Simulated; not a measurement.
A series of calculations on Si$_{2}$H$_{5}$OF

**1. Relaxation**

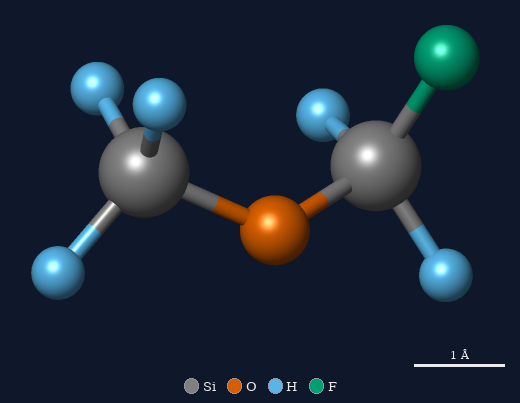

Starting structure of Si₂H₅OF. Style: ball-and-stick. Shown at a tilt.

The run was meant to prepare an end point of a later path (reaction) calculation, from a guessed geometry; whether the relaxed structure still is that end point isn't judged here.

Method: RKS PBE-D4/6-31G*.

Input file:
```yaml
crystal:
  periodic: [false, false, false]
  atoms:
    - { symbol: Si, position_ang: [0.345062, 0.011157, -0.114889] }
    - { symbol: O, position_ang: [0.64063, -0.095341, 1.514976] }
    - { symbol: Si, position_ang: [-0.469025, -0.438293, 2.736671] }
    - { symbol: H, position_ang: [-1.536723, -1.342719, 2.185244] }
    - { symbol: H, position_ang: [0.258641, -1.117679, 3.852705] }
    - { symbol: H, position_ang: [-1.10918, 0.816755, 3.248306] }
    - { symbol: H, position_ang: [1.764342, 0.13451, -0.421299] }
    - { symbol: F, position_ang: [-0.511572, 1.327923, -0.519337] }
    - { symbol: H, position_ang: [-0.401775, -1.171013, -0.649377] }
basis:
  gaussian: { orbitals: "6-31G*" }
hamiltonian:
  xc: pbe
  dispersion: d4
relax:
  f_tol: 0.03
  max_steps: 50
```

Launched with:
```bash
dft run input.yaml --threads 1 --pin off --max-ram 2048MiB --backend cpu --events-out ev --progress --plain --runs-dir out
```

### What does the optimiser find from here?

The largest move after the best rigid fit is that of H7, 0.22 Å. Largest moves by element: H 0.22 Å, O 0.15 Å, F 0.12 Å, Si 0.08 Å. Some distances before and after: Si1–H7 1.457 → 1.492 Å, O2–Si3 1.686 → 1.677 Å, Si1–O2 1.660 → 1.652 Å. Among the angles between lasting bonds that change: O2–Si1–H7 92.2° → 107.5°, Si1–O2–Si3 127.4° → 137.4°, H7–Si1–H9 118.5° → 113.2°. After 5 geometry steps the energy has fallen by 0.193 eV. Largest force component: 1 eV/Å at the start, 0.029 eV/Å at the end.

Final geometry:

```xyz
9

Si    0.4114    0.0282   -0.1258
O     0.4961   -0.0593    1.5221
Si   -0.5272   -0.4511    2.7913
H    -1.6148   -1.3747    2.3222
H     0.2833   -1.1321    3.8485
H    -1.1471    0.7889    3.3587
H     1.8068    0.1466   -0.6410
F    -0.4129    1.3460   -0.5828
H    -0.3153   -1.1673   -0.6602
```

The end point in the same view:

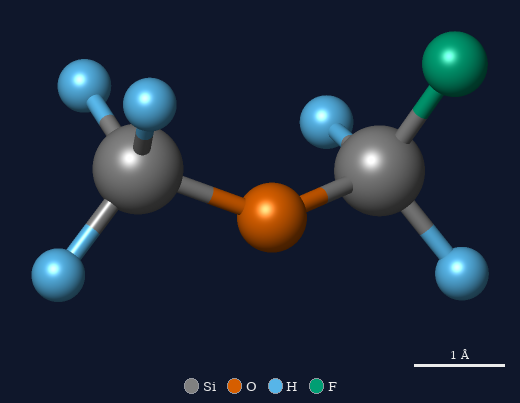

**2. Relaxation**

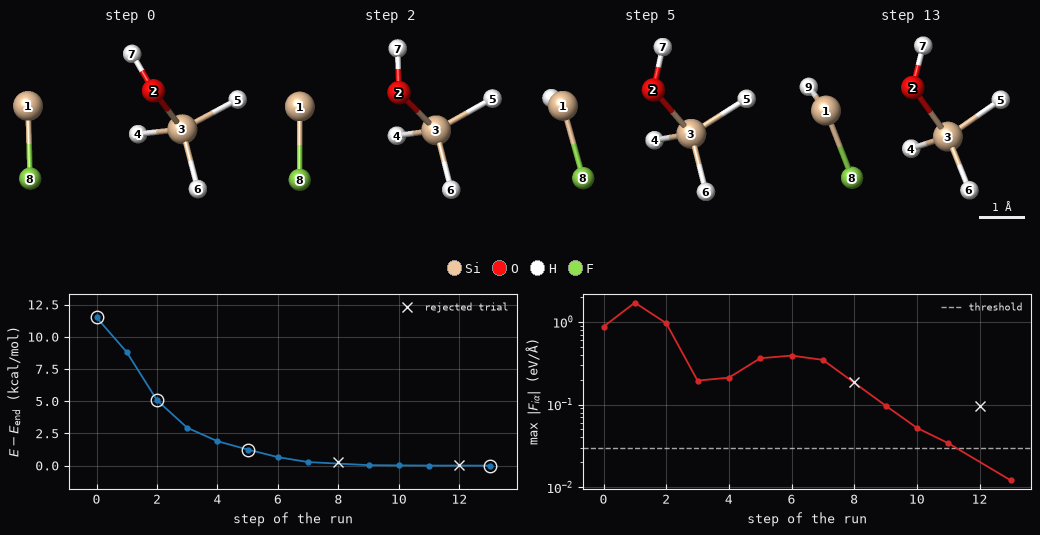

Frames of a relaxation of Si₂H₅OF, marked on the history of the run. Style: ball-and-stick. Shown at a tilt.

The run was meant to prepare an end point of a later path (reaction) calculation, from a guessed geometry; whether the relaxed structure still is that end point isn't judged here.

Computed with RKS PBE-D4/6-31G* in the program. Set-up: no spin polarisation; force threshold 0.03 eV/Å; at most 50 steps.

Describe the path.

Answer. Over 11 accepted moves (13 points after the start) the energy falls by 11.5 kcal/mol. Largest force component: 0.88 eV/Å at the start, 0.012 eV/Å at the end. The line search rejected the trial steps at points 8, 12 of the run, counted from 0. F8 moves most after the best rigid fit: 1.15 Å. Largest moves by element: F 1.15 Å, O 0.48 Å, H 0.44 Å, Si 0.42 Å. Some distances before and after: Si3–F8 4.005 → 2.548 Å, Si1–O2 2.858 → 2.056 Å, Si1–Si3 3.865 → 3.181 Å, Si1–F8 1.641 → 1.698 Å. Among the angles between lasting bonds that change: O2–Si3–H5 110.8° → 100.4°, O2–Si3–H6 105.2° → 110.6°, H4–Si3–H6 111.3° → 115.2°. Among other motions, groups turn about O2–Si3 by about 55°. Cost: 32 s on 1 thread of Arm Neoverse V2, with other jobs on the host, peak memory 0.14 GiB. From step 0 to 2: O2 moves most (0.33 Å), energy −6.43 kcal/mol. From step 2 to 5: F8 moves most (0.57 Å), energy −3.83 kcal/mol. From step 5 to 13: F8 moves most (0.46 Å), energy −1.25 kcal/mol.

| step | E − E(0), kcal/mol | largest force component, eV/Å | note |
| --- | --- | --- | --- |
| 0 | 0.00 | 0.8755 |  |
| 1 | -2.70 | 1.7091 |  |
| 2 | -6.43 | 0.9649 |  |
| 3 | -8.57 | 0.1950 |  |
| 4 | -9.61 | 0.2116 |  |
| 5 | -10.26 | 0.3633 |  |
| 6 | -10.85 | 0.3912 |  |
| 7 | -11.23 | 0.3472 |  |
| 8 | -11.20 | 0.1889 | rejected |
| 9 | -11.47 | 0.0973 |  |
| 10 | -11.49 | 0.0523 |  |
| 11 | -11.50 | 0.0342 |  |
| 12 | -11.50 | 0.0968 | rejected |
| 13 | -11.51 | 0.0121 |  |

Limits of the set-up: the start holds two separate molecules, 2.7 Å apart at their closest, whose relative position is a soft coordinate.

**3. Path**

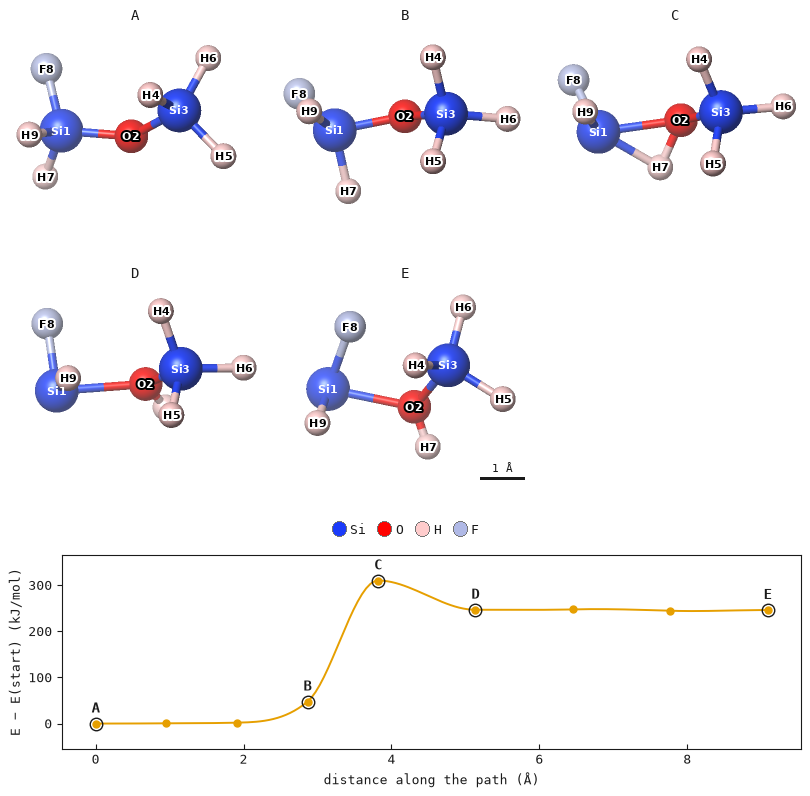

A search for the minimum-energy path of Si$_{2}$H$_{5}$OF by the nudged elastic band. Images are numbered from 0 (start) to 8 (end). Frames A to E are images 0, 3, 4, 5, 8. A ball-and-stick model, seen at a tilt.

Theory: RKS PBE-D4/6-31G*. Set-up: 7 movable images; climbing image; force threshold 0.05 eV/Å; iteration limit 60; starting path through a guess of the saddle point.

Question: Read off the barrier and say what moves.

Answer: The path has more than one stage, and so few images may leave a stage unresolved. Breaking: Si1–H7 (1.49 → 1.69 at the top → 2.68 Å). Forming: O2–H7 (2.54 → 1.24 at the top → 0.98 Å). The energy climbs by 310.1 kJ/mol to image 4 and then falls by 64.1 kJ/mol, so the end point sits at +246.0 kJ/mol. The band converged in 36 iterations. The largest component of the band force went from 16 to 0.047 eV/Å. The climbing image converged on the top of the path. Its vibrational analysis gives one imaginary mode (1296i cm⁻¹), as a transition state must have.
